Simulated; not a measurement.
# Cs on Al(110): change of the work function, part 2 of 6

Wanted: Δφ(θ) for Cs/Al(110), starting from the longbridge site.

Plane-wave DFT, PBEsol, built-in PAW (the session's first sound run).

So far, work function, upper face (eV): step 2 (the clean slab) 4.05.

## (3) The covered slab, k-mesh 3×4×1, coverage 0.111 ML

System of this step: Cs/Al(110). The cell holds 46 atoms: 45 Al and 1 Cs. Cell: a = 12.150 Å, b = 8.591 Å, c = 26.835 Å, α = 90.0°, β = 90.0°, γ = 90.0°. Vacuum lies along c.

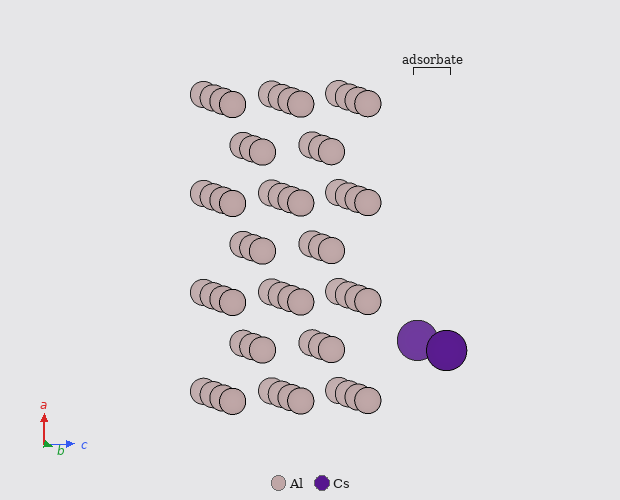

The cell of this step (aluminium light grey, caesium purple). Some periodic images of atoms are drawn too.

The clean slab as it ended is repeated in the plane and the adsorbate is set on one face; the cell's size fixes the coverage, and the k-mesh shrinks with it to keep the sampling density about even. Adsorbate and upper layers relax, since the dipole depends on the height.

Contents of input.yaml:

```yaml
crystal:
  lattice:
    - [12.15, 0.0, 0.0]
    - [0.0, 8.5913473914, 0.0]
    - [0.0, 0.0, 26.8353118598]
  atoms:
    - { symbol: Al, position: [0.0, 0.0, 0.3353789979] }
    - { symbol: Al, position: [0.1666666667, 0.1666666667, 0.3887374697] }
    - { symbol: Al, position: [0.0, 0.0, 0.4401613802] }
    - { symbol: Al, position: [0.1666666667, 0.1666666667, 0.4948467812] }
    - { symbol: Al, position: [0.0, 0.0, 0.5433690735] }
    - { symbol: Al, position: [0.0, 0.3333333333, 0.3353789979] }
    - { symbol: Al, position: [0.1666666667, 0.5, 0.3887374697] }
    - { symbol: Al, position: [0.0, 0.3333333333, 0.4401613802] }
    - { symbol: Al, position: [0.1666666667, 0.5, 0.4948467812] }
    - { symbol: Al, position: [0.0, 0.3333333333, 0.5433690735] }
    - { symbol: Al, position: [0.0, 0.6666666667, 0.3353789979] }
    - { symbol: Al, position: [0.1666666667, 0.8333333333, 0.3887374697] }
    - { symbol: Al, position: [0.0, 0.6666666667, 0.4401613802] }
    - { symbol: Al, position: [0.1666666667, 0.8333333333, 0.4948467812] }
    - { symbol: Al, position: [0.0, 0.6666666667, 0.5433690735] }
    - { symbol: Al, position: [0.3333333333, 0.0, 0.3353789979] }
    - { symbol: Al, position: [0.5, 0.1666666667, 0.3887374697] }
    - { symbol: Al, position: [0.3333333333, 0.0, 0.4401613802] }
    - { symbol: Al, position: [0.5, 0.1666666667, 0.4948467812] }
    - { symbol: Al, position: [0.3333333333, 0.0, 0.5433690735] }
    - { symbol: Al, position: [0.3333333333, 0.3333333333, 0.3353789979] }
    - { symbol: Al, position: [0.5, 0.5, 0.3887374697] }
    - { symbol: Al, position: [0.3333333333, 0.3333333333, 0.4401613802] }
    - { symbol: Al, position: [0.5, 0.5, 0.4948467812] }
    - { symbol: Al, position: [0.3333333333, 0.3333333333, 0.5433690735] }
    - { symbol: Al, position: [0.3333333333, 0.6666666667, 0.3353789979] }
    - { symbol: Al, position: [0.5, 0.8333333333, 0.3887374697] }
    - { symbol: Al, position: [0.3333333333, 0.6666666667, 0.4401613802] }
    - { symbol: Al, position: [0.5, 0.8333333333, 0.4948467812] }
    - { symbol: Al, position: [0.3333333333, 0.6666666667, 0.5433690735] }
    - { symbol: Al, position: [0.6666666667, 0.0, 0.3353789979] }
    - { symbol: Al, position: [0.8333333333, 0.1666666667, 0.3887374697] }
    - { symbol: Al, position: [0.6666666667, 0.0, 0.4401613802] }
    - { symbol: Al, position: [0.8333333333, 0.1666666667, 0.4948467812] }
    - { symbol: Al, position: [0.6666666667, 0.0, 0.5433690735] }
    - { symbol: Al, position: [0.6666666667, 0.3333333333, 0.3353789979] }
    - { symbol: Al, position: [0.8333333333, 0.5, 0.3887374697] }
    - { symbol: Al, position: [0.6666666667, 0.3333333333, 0.4401613802] }
    - { symbol: Al, position: [0.8333333333, 0.5, 0.4948467812] }
    - { symbol: Al, position: [0.6666666667, 0.3333333333, 0.5433690735] }
    - { symbol: Al, position: [0.6666666667, 0.6666666667, 0.3353789979] }
    - { symbol: Al, position: [0.8333333333, 0.8333333333, 0.3887374697] }
    - { symbol: Al, position: [0.6666666667, 0.6666666667, 0.4401613802] }
    - { symbol: Al, position: [0.8333333333, 0.8333333333, 0.4948467812] }
    - { symbol: Al, position: [0.6666666667, 0.6666666667, 0.5433690735] }
    - { symbol: Cs, position: [0.1666666667, 0.0, 0.6646210021] }
kpoints:
  mp_grid: { grid: [3, 4, 1] }
hamiltonian:
  xc: pbesol
scf:
  occupations: { method: fermi_dirac, width: 0.1 }
  convergence: { dr2_threshold: 1.0e-08 }
efield:
  axis: 3
  dipole_correction: true
  ramp_position: 0.97
  ramp_width: 0.06
relax:
  f_tol: 0.02
  max_steps: 60
  constraints:
    - { sites: [0, 1, 5, 6, 10, 11, 15, 16, 20, 21, 25, 26, 30, 31, 35, 36, 40, 41] }
output:
  bader: true
  write_potential: true
  write_density: true
  volumetric_format: npy
```

On the command line:

```console
$ dft run input.yaml --threads 4 --pin off --max-ram 6144MiB --backend cpu --events-out ev --progress --plain --runs-dir out
```

Numbers of over 12 decimals in the logs are rounded to 6 here.

The log of the run:

```text
[...]
Crystal: 46 atoms, lattice volume = 2801.201 Å³
Basis set: ecut = 420 eV, 54713 PW (Γ), exchange–correlation on 180×120×360 points (8 copies of the dense FFT grid, shifted against one another)
Bands: 118, of which v1, the nominal top of the filled ones, is band 72 counted from 1 (71 counted from 0)
Symmetry: 4 space group operations
[...]
k-points: 6 of 12
[...]
SCF iter   1: F=—  HF=-29177.034471 eV  |F-HF|=—  |Δ(HF+E_count)|=         —  Δρ=1.38e-3  dr2=6.01e-1  ethr=1.77e-3  p=1.325 e·Å  D=8.56e-2 V/Å  ΔV_dip=-2.30 eV  dr2_dipole=1.07e-1  V_vac-E_F(+/−)=1.74/4.04 eV  ⟨swp⟩=18.7  Hψ=6939  notcnv=0  defer=6
[...]
SCF iter   8: F=-29177.004238 eV  HF=-29177.004238 eV  |F-HF|=7.72e-9  |Δ(HF+E_count)|=   6.95e-8  Δρ=1.78e-7  dr2=2.11e-9  ethr=6.94e-12  p=1.216 e·Å  D=7.86e-2 V/Å  ΔV_dip=-2.11 eV  dr2_dipole=5.17e-12  V_vac-E_F(+/−)=1.92/4.02 eV  ⟨swp⟩=11.0  Hψ=5027  notcnv=0
SCF 1 converged in 8 iterations: F = -29177.004238 eV  dr2 = 2.11e-9
[...]
relax step   1: F+E_penalty+E_count = -29177.00423783 eV  Δ(F+E_penalty+E_count) = +0.000e0 eV  max|allowed force component| = 4.943e-1 eV/Å  Δτ_max = 0.0000 Å  (8 SCF iters, accepted)
[...]
SCF iter   8: F=-29177.082195 eV  HF=-29177.082195 eV  |F-HF|=2.58e-9  |Δ(HF+E_count)|=   3.18e-8  Δρ=8.48e-8  dr2=6.85e-10  ethr=6.94e-12  p=1.160 e·Å  D=7.49e-2 V/Å  ΔV_dip=-2.01 eV  dr2_dipole=9.75e-13  V_vac-E_F(+/−)=2.02/4.03 eV  ⟨swp⟩=10.3  Hψ=4573  notcnv=0
SCF 2 converged in 8 iterations: F = -29177.082195 eV  dr2 = 6.85e-10
[...]
relax step   2: F+E_penalty+E_count = -29177.08219466 eV  Δ(F+E_penalty+E_count) = -7.796e-2 eV  max|allowed force component| = 4.480e-1 eV/Å  Δτ_max = 0.1749 Å  (8 SCF iters, accepted)
SCF iter   1: F=—  HF=-29177.156187 eV  |F-HF|=—  |Δ(HF+E_count)|=         —  Δρ=4.97e-4  dr2=3.72e-2  ethr=5.28e-4  p=1.160 e·Å  D=7.49e-2 V/Å  ΔV_dip=-2.01 eV  dr2_dipole=1.01e-2  V_vac-E_F(+/−)=2.02/4.03 eV  ⟨swp⟩=5.8  Hψ=2120  notcnv=0  defer=5
[...]
SCF iter   8: F=-29177.155987 eV  HF=-29177.155987 eV  |F-HF|=2.07e-9  |Δ(HF+E_count)|=   3.63e-8  Δρ=9.33e-8  dr2=5.53e-10  ethr=6.94e-12  p=1.045 e·Å  D=6.75e-2 V/Å  ΔV_dip=-1.81 eV  dr2_dipole=2.60e-13  V_vac-E_F(+/−)=2.22/4.03 eV  ⟨swp⟩=9.3  Hψ=4445  notcnv=0
SCF 3 converged in 8 iterations: F = -29177.155987 eV  dr2 = 5.53e-10
relax step   3: F+E_penalty+E_count = -29177.15598720 eV  Δ(F+E_penalty+E_count) = -7.379e-2 eV  max|allowed force component| = 2.294e-1 eV/Å  Δτ_max = 0.1954 Å  (8 SCF iters, accepted)
[...]
relax step   4: F+E_penalty+E_count = -29177.18974990 eV  Δ(F+E_penalty+E_count) = -3.376e-2 eV  max|allowed force component| = 5.372e-2 eV/Å  Δτ_max = 0.1950 Å  (7 SCF iters, accepted)
SCF iter   1: F=—  HF=-29177.192959 eV  |F-HF|=—  |Δ(HF+E_count)|=         —  Δρ=2.91e-4  dr2=8.83e-3  ethr=3.59e-5  p=0.941 e·Å  D=6.08e-2 V/Å  ΔV_dip=-1.63 eV  dr2_dipole=3.54e-4  V_vac-E_F(+/−)=2.40/4.03 eV  ⟨swp⟩=3.5  Hψ=1755  notcnv=0  defer=11
[...]
SCF iter   6: F=-29177.192781 eV  HF=-29177.192780 eV  |F-HF|=3.42e-8  |Δ(HF+E_count)|=   1.41e-7  Δρ=3.50e-7  dr2=6.89e-9  ethr=6.94e-12  p=0.918 e·Å  D=5.93e-2 V/Å  ΔV_dip=-1.59 eV  dr2_dipole=5.66e-11  V_vac-E_F(+/−)=2.44/4.03 eV  ⟨swp⟩=10.5  Hψ=5738  notcnv=0
SCF 5 converged in 6 iterations: F = -29177.192781 eV  dr2 = 6.89e-9
relax step   5: F+E_penalty+E_count = -29177.19278053 eV  Δ(F+E_penalty+E_count) = -3.031e-3 eV  max|allowed force component| = 1.999e-2 eV/Å  Δτ_max = 0.0494 Å  (6 SCF iters, accepted)
NSCF: frozen V_eff on 6 k-points
[...]
SCF converged after 6 iterations
Free energy (F): -29177.192781 eV
[...]
Internal energy: -29176.569765 eV  (E = F + TS)
E sigma→0 (E₀):  -29176.881273 eV
Entropy (-TS):   -0.623016 eV (-13.544 meV/atom)
Fermi energy:    -0.073045 eV
Dipole field:    D = 0.059285 V/Å  (p = 0.917754 e·Å, saw-weighted, corrected)
Work function:   Φ+ = 2.4389 eV   Φ− = 4.0298 eV
[...]
--- Forces (eV/Å), atoms counted from 1 ---
  atom   1  Al    -0.00165838     0.00000000     0.19902817
  atom   2  Al     0.00000000     0.02103499    -0.22562454
  atom   3  Al    -0.00945521     0.00000000     0.01176464
  atom   4  Al     0.00000000     0.00915667    -0.00899817
  atom   5  Al     0.00650876     0.00000000     0.01999415
  atom   6  Al     0.00391896     0.00353432     0.26055465
  atom   7  Al     0.00000000     0.00000000    -0.22672532
  atom   8  Al     0.00087132     0.00000209     0.00167004
  atom   9  Al     0.00000000     0.00000000     0.00839472
  atom  10  Al    -0.00344950     0.01406765    -0.00431156
  atom  11  Al     0.00391896    -0.00353432     0.26055465
  atom  12  Al     0.00000000    -0.02103499    -0.22562454
  atom  13  Al     0.00087132    -0.00000209     0.00167004
  atom  14  Al     0.00000000    -0.00915667    -0.00899817
  atom  15  Al    -0.00344950    -0.01406765    -0.00431156
  atom  16  Al     0.00165838     0.00000000     0.19902817
  atom  17  Al    -0.00839259     0.02025250    -0.27308636
  atom  18  Al     0.00945521     0.00000000     0.01176464
  atom  19  Al    -0.01648783    -0.01827110    -0.00455168
  atom  20  Al    -0.00650876     0.00000000     0.01999415
  atom  21  Al    -0.00391896     0.00353432     0.26055465
  atom  22  Al    -0.05334156     0.00000000    -0.22330379
  atom  23  Al    -0.00087132     0.00000209     0.00167004
  atom  24  Al    -0.00587730     0.00000000    -0.00101002
  atom  25  Al     0.00344950     0.01406765    -0.00431156
  atom  26  Al    -0.00391896    -0.00353432     0.26055465
  atom  27  Al    -0.00839259    -0.02025250    -0.27308636
  atom  28  Al    -0.00087132    -0.00000209     0.00167004
  atom  29  Al    -0.01648783     0.01827110    -0.00455168
  atom  30  Al     0.00344950    -0.01406765    -0.00431156
  atom  31  Al     0.00000000     0.00000000     0.25371555
  atom  32  Al     0.00839259     0.02025250    -0.27308636
  atom  33  Al     0.00000000     0.00000000    -0.00557424
  atom  34  Al     0.01648783    -0.01827110    -0.00455168
  atom  35  Al     0.00000000     0.00000000     0.00222885
  atom  36  Al     0.00000000    -0.01910899     0.26296216
  atom  37  Al     0.05334156     0.00000000    -0.22330379
  atom  38  Al     0.00000000     0.00008078    -0.00930696
  atom  39  Al     0.00587730     0.00000000    -0.00101002
  atom  40  Al     0.00000000    -0.01314265     0.00586717
  atom  41  Al     0.00000000     0.01910899     0.26296216
  atom  42  Al     0.00839259    -0.02025250    -0.27308636
  atom  43  Al     0.00000000    -0.00008078    -0.00930696
  atom  44  Al     0.01648783     0.01827110    -0.00455168
  atom  45  Al     0.00000000     0.01314265     0.00586717
  atom  46  Cs     0.00000000     0.00000000    -0.01585551
  max |Σ_I F_I| component: 3.00e-5 eV/Å
--- Band table (eV; the first three rows and the last of 6) ---
  k-point 0: bands = [... 68 lower, -0.5318, -0.5163, -0.4991, -0.4957, -0.0863, -0.0446, -0.0443, -0.0383, ... 42 higher]
  k-point 1: bands = [... 68 lower, -0.3625, -0.0591, -0.0530, -0.0378, 0.0953, 0.2529, 0.3216, 0.3279, ... 42 higher]
  k-point 2: bands = [... 68 lower, -0.4841, -0.4646, -0.4420, -0.4177, -0.3072, -0.2858, 0.4432, 0.6711, ... 42 higher]
  k-point 5: bands = [... 68 lower, -0.4227, 0.0501, 0.2557, 0.3081, 0.4583, 0.4697, 0.4749, 0.5116, ... 42 higher]
--- Relaxed structure (5 steps of the walk, 5 accepted, 0 SCFs on fresh bases) ---
  F+E_penalty+E_count = -29177.19278053 eV   max|allowed force component| = 1.999e-2 eV/Å
  atoms:
    - { symbol: Al, position: [1.666665959832375e-11, 0.0, 0.335379] }
    - { symbol: Al, position: [0.166667, 0.166667, 0.388737] }
    - { symbol: Al, position: [-2.8973223943261323e-5, 0.0, 0.438545] }
    - { symbol: Al, position: [0.166667, 0.165106, 0.494313] }
    - { symbol: Al, position: [-0.00873292, 0.0, 0.539021] }
    - { symbol: Al, position: [1.666665959832375e-11, 0.3333333333, 0.335379] }
    - { symbol: Al, position: [0.166667, 0.5, 0.388737] }
    - { symbol: Al, position: [0.000551947, 0.333488, 0.439919] }
    - { symbol: Al, position: [0.166667, 0.5, 0.493886] }
    - { symbol: Al, position: [0.000556308, 0.332550, 0.542877] }
    - { symbol: Al, position: [1.666665959832375e-11, 0.6666666667, 0.335379] }
    - { symbol: Al, position: [0.166667, 0.8333333333, 0.388737] }
    - { symbol: Al, position: [0.000551947, 0.666512, 0.439919] }
    - { symbol: Al, position: [0.166667, 0.834894, 0.494313] }
    - { symbol: Al, position: [0.000556308, 0.667450, 0.542877] }
    - { symbol: Al, position: [0.333333, 0.0, 0.335379] }
    - { symbol: Al, position: [0.500000, 0.166667, 0.388737] }
    - { symbol: Al, position: [0.333362, 0.0, 0.438545] }
    - { symbol: Al, position: [0.502025, 0.169639, 0.492806] }
    - { symbol: Al, position: [0.342066, 0.0, 0.539021] }
    - { symbol: Al, position: [0.333333, 0.3333333333, 0.335379] }
    - { symbol: Al, position: [0.500000, 0.5, 0.388737] }
    - { symbol: Al, position: [0.332781, 0.333488, 0.439919] }
    - { symbol: Al, position: [0.499009, 0.5, 0.494057] }
    - { symbol: Al, position: [0.332777, 0.332550, 0.542877] }
    - { symbol: Al, position: [0.333333, 0.6666666667, 0.335379] }
    - { symbol: Al, position: [0.500000, 0.8333333333, 0.388737] }
    - { symbol: Al, position: [0.332781, 0.666512, 0.439919] }
    - { symbol: Al, position: [0.502025, 0.830361, 0.492806] }
    - { symbol: Al, position: [0.332777, 0.667450, 0.542877] }
    - { symbol: Al, position: [0.666667, 0.0, 0.335379] }
    - { symbol: Al, position: [0.833333, 0.166667, 0.388737] }
    - { symbol: Al, position: [0.666667, 0.0, 0.439368] }
    - { symbol: Al, position: [0.831308, 0.169639, 0.492806] }
    - { symbol: Al, position: [0.666667, 0.0, 0.541764] }
    - { symbol: Al, position: [0.666667, 0.3333333333, 0.335379] }
    - { symbol: Al, position: [0.833333, 0.5, 0.388737] }
    - { symbol: Al, position: [0.666667, 0.334822, 0.439441] }
    - { symbol: Al, position: [0.834324, 0.5, 0.494057] }
    - { symbol: Al, position: [0.666667, 0.334395, 0.542069] }
    - { symbol: Al, position: [0.666667, 0.6666666667, 0.335379] }
    - { symbol: Al, position: [0.833333, 0.8333333333, 0.388737] }
    - { symbol: Al, position: [0.666667, 0.665178, 0.439441] }
    - { symbol: Al, position: [0.831308, 0.830361, 0.492806] }
    - { symbol: Al, position: [0.666667, 0.665605, 0.542069] }
    - { symbol: Cs, position: [0.166667, 0.0, 0.641715] }
--- Bader charges: 46 sites ---
  site symbol  charge [e]  shift [e]
     0     Al      0.0610     0.0002
     1     Al     -0.0345     0.0000
     2     Al     -0.0653     0.0008
     3     Al      0.0230     0.0000
     4     Al     -0.1702     0.0005
     5     Al      0.0562     0.0001
     6     Al     -0.0400     0.0000
     7     Al     -0.0549     0.0003
     8     Al      0.0245     0.0000
     9     Al     -0.0573     0.0002
    10     Al      0.0562     0.0001
    11     Al     -0.0344     0.0000
    12     Al     -0.0549     0.0003
    13     Al      0.0230     0.0000
    14     Al     -0.0573     0.0002
    15     Al      0.0610     0.0002
    16     Al     -0.0397     0.0000
    17     Al     -0.0653     0.0008
    18     Al      0.0332     0.0000
    19     Al     -0.1702     0.0005
    20     Al      0.0562     0.0001
    21     Al     -0.0375     0.0000
    22     Al     -0.0549     0.0003
    23     Al      0.0247     0.0000
    24     Al     -0.0573     0.0002
    25     Al      0.0562     0.0001
    26     Al     -0.0397     0.0000
    27     Al     -0.0549     0.0003
    28     Al      0.0332     0.0000
    29     Al     -0.0573     0.0002
    30     Al      0.0588     0.0002
    31     Al     -0.0397     0.0000
    32     Al     -0.0640     0.0004
    33     Al      0.0332     0.0000
    34     Al     -0.0163     0.0002
    35     Al      0.0606     0.0002
    36     Al     -0.0375     0.0000
    37     Al     -0.0586     0.0003
    38     Al      0.0247     0.0000
    39     Al     -0.0192     0.0002
    40     Al      0.0606     0.0002
    41     Al     -0.0398     0.0000
    42     Al     -0.0586     0.0003
    43     Al      0.0332     0.0000
    44     Al     -0.0192     0.0002
    45     Cs      0.7191     0.0000
  estimated error of the sums over rays = 5.7e-4 e
```

Elapsed: 7.8 min, on 4 threads of Arm Neoverse V1, shared host; peak memory 5.1 GiB.

Relaxation path:

```
step  energy less that of the first step (eV)  largest force component (eV/Å)
   1                                   0.0000                          0.4943
   2                                  -0.0780                          0.4480
   3                                  -0.1517                          0.2294
   4                                  -0.1855                          0.0537
   5                                  -0.1885                          0.0200
```

Forces are held to the 4 operations that the run works with; a distortion that breaks them can't arise in this run.

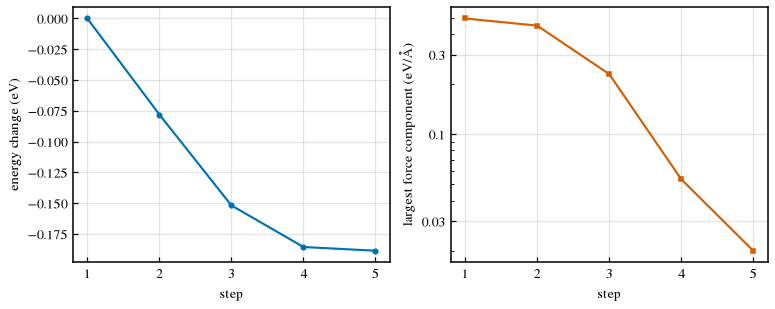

Energy and largest force along the relaxation.

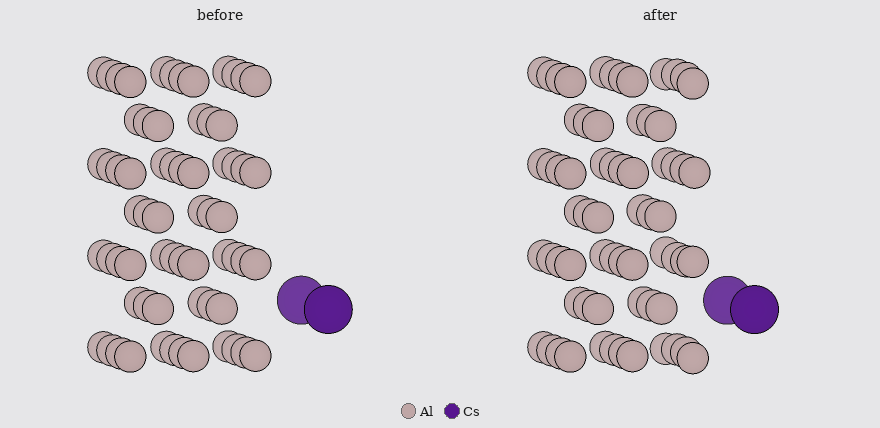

The structure before and after the relaxation, drawn at the same scale.

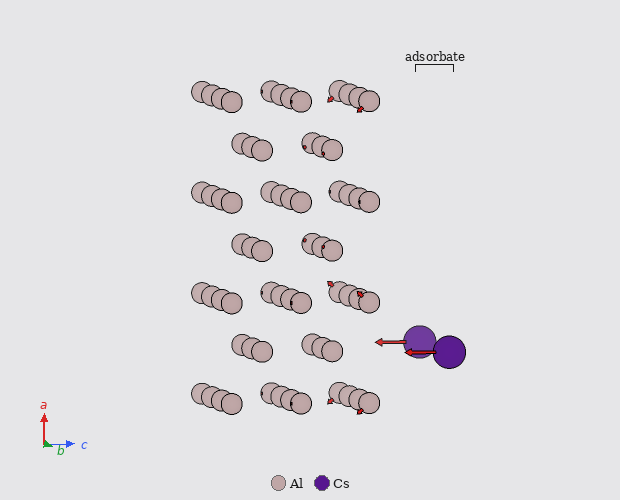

Displacements in the relaxation, exaggerated; the longest in the cell stands for 0.61 Å. Some periodic images of atoms are drawn too.

The atoms that moved most (Å):

```
atom      dx      dy      dz  length
Cs46   0.000   0.000  -0.615   0.615
 Al5  -0.106   0.000  -0.117   0.158
Al20   0.106   0.000  -0.117   0.158
Al34  -0.025   0.026  -0.055   0.065
Al19   0.025   0.026  -0.055   0.065
Al44  -0.025  -0.026  -0.055   0.065
Al29   0.025  -0.026  -0.055   0.065
 Al3   0.000   0.000  -0.043   0.043
```

This step gave:

| Property | Result |
| --- | --- |
| energy at zero smearing | -29176.8813 eV |
| work function, upper face | 2.439 eV |
| work function, lower face | 4.030 eV |
| dipole along the normal | 0.9178 e·Å |
| step between the vacuum levels | -1.591 eV |

Running mean over 1.432 Å of the planar mean; the ramp of the sawtooth is left out. The electron's electrostatic potential energy less the Fermi level by z:

```
z (Å)  electron's electrostatic potential energy less the Fermi level (eV)
    4                                                                 4.03
    6                                                                 4.00
    8                                                                0.721
   10                                                                -4.62
   12                                                                -4.69
   14                                                                -5.00
   16                                                                 1.91
   18                                                                 1.94
   20                                                                 2.44
   22                                                                 2.44
```

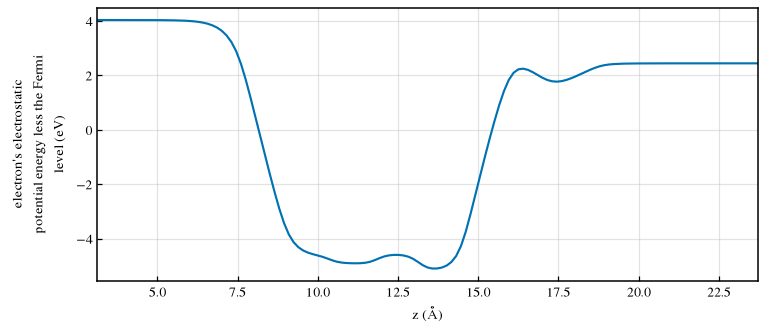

Electron's electrostatic potential energy less the Fermi level, plotted against z.

The relaxation took 5 steps and lowered the energy by 0.19 eV; the largest force on the free atoms ends at 0.020 eV/Å.

The covered face has 2.44 eV, -1.61 eV against the clean one; the bare back face has moved by -0.01 eV, a measure of how thin the slab is.

[end of part 2 of 6]

[Logs are printed without paths, hosts, clocks, repeated set-up lines and the standing remarks that a program may print on its own settings, such as how far it seeks lower states.]

[Hosts, paths, dates, database ids (printed as entryN), source tags and the programs' standing remarks are cut or masked in the printed files.]

[Maps of the electrostatic potential energy from the program leave out the sawtooth potential of an applied field or a dipole correction, so their vacuum need not be flat; planar profiles and work functions include it.]
